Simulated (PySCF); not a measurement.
# C₅H₈FO₂S (doublet): what the fields show

```xyz
17

O    -2.0703   -1.4629    0.0779
S    -0.9790   -0.8823   -0.6537
O    -0.5783   -1.5358   -1.8707
C    -1.2223    0.9724   -0.7987
C    -0.9485    1.3313    0.5687
C     0.2052    0.6296    1.2063
C     0.4682   -0.7056    0.5017
C     1.7369   -0.7482   -0.3233
F     1.8458    0.3881   -1.0872
H    -0.4482    1.2313   -1.5201
H    -2.2101    1.2223   -1.1643
H    -1.7037    1.7747    1.1914
H     0.0074    0.4807    2.2686
H     1.1077    1.2530    1.1297
H     0.4334   -1.5572    1.1762
H     2.6344   -0.7856    0.3051
H     1.7143   -1.5937   -1.0174
```

Geometry: GFN2-xTB.

These are results of UKS B3LYP, pcH-1 on C F H O S, non-relativistic, mean-field spin-orbit, GIAO in PySCF, not measurements.

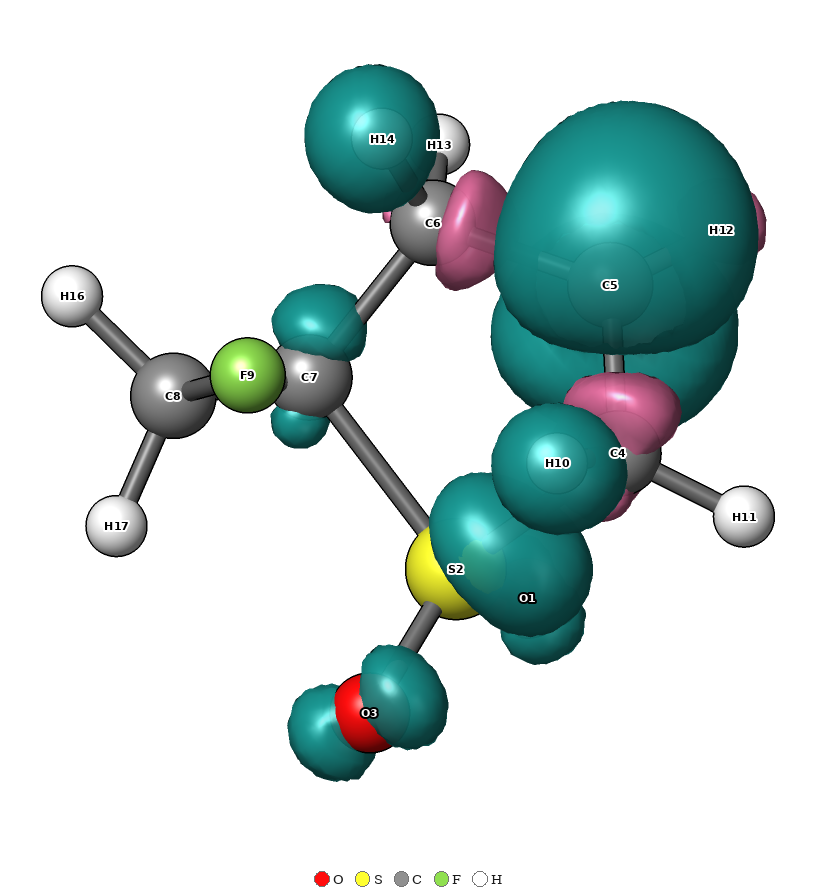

Figure 1. Isosurfaces of the spin density (α minus β) at +0.02 (teal) and −0.02 e/Å³ (pink), seen at a tilt.

> Which atoms carry the spin?

The unpaired spin (1 electron) lies mostly on C5 (about 0.6), in electrons by Hirshfeld's partition.

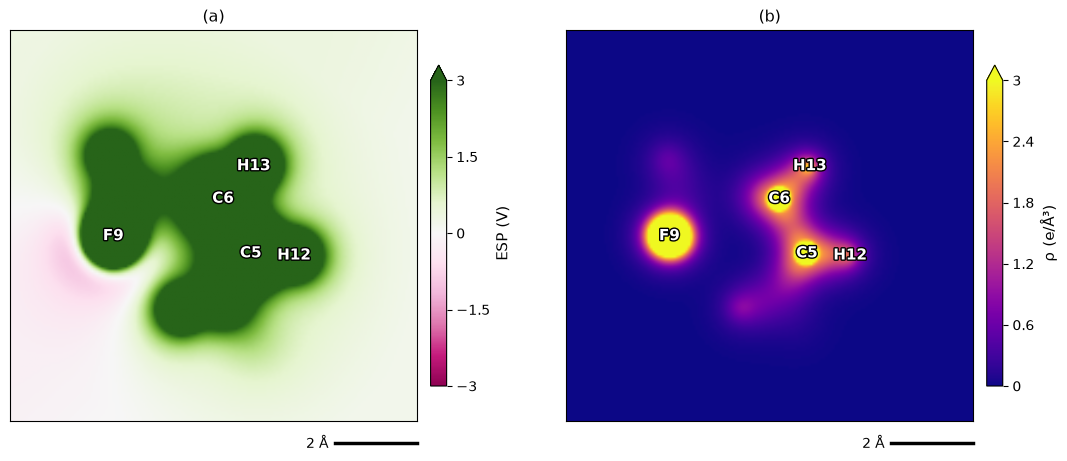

Figure 2. (a) molecular electrostatic potential; (b) total electron density on the plane of atoms C5, C6 and H13.

> What do the fields say about this system?

- The plane passes through C, F and H nuclei.
- C–H (1.07 Å): ρ is about 2.1 e/Å³ halfway.
- C–C (1.49 Å): ρ is about 1.7 e/Å³ halfway.
- In this plane, outside the dense part of the molecule, the potential is most negative (−0.9 V) near F9.

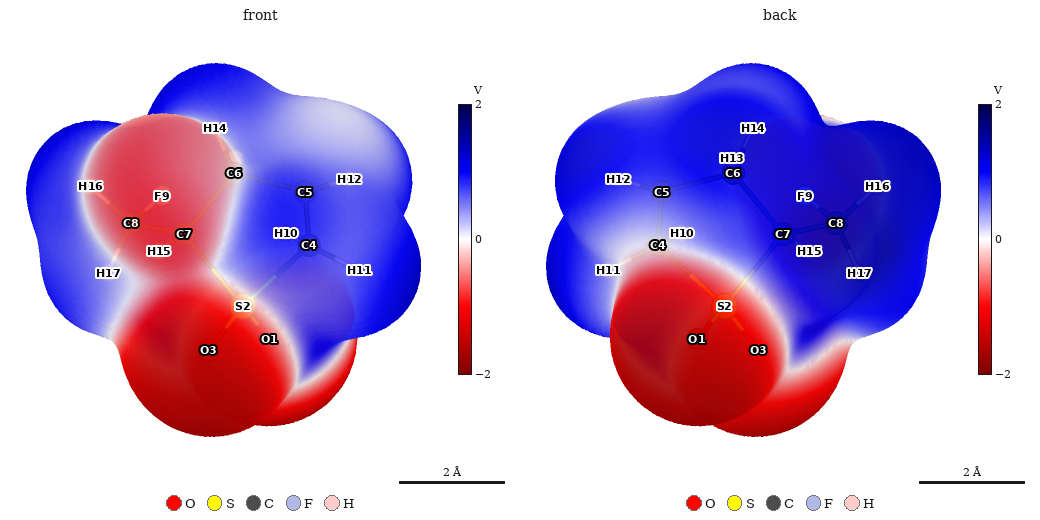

Figure 3. The molecular electrostatic potential painted on the density surface at 0.002 e/bohr³, seen from the front and from behind; the colour scale runs from red (negative) to blue (positive).

> Describe the electrostatic potential map.

The most negative region (about −1.7 V) lies over O1 and O3, the most positive (about +1.4 V) over C7, C8 and H15.

The PySCF run behind this (17 atoms in its input) took 2.2 min of wall time on one thread of Arm Neoverse V1, with a peak memory of 1 GiB. The host was shared with other jobs.
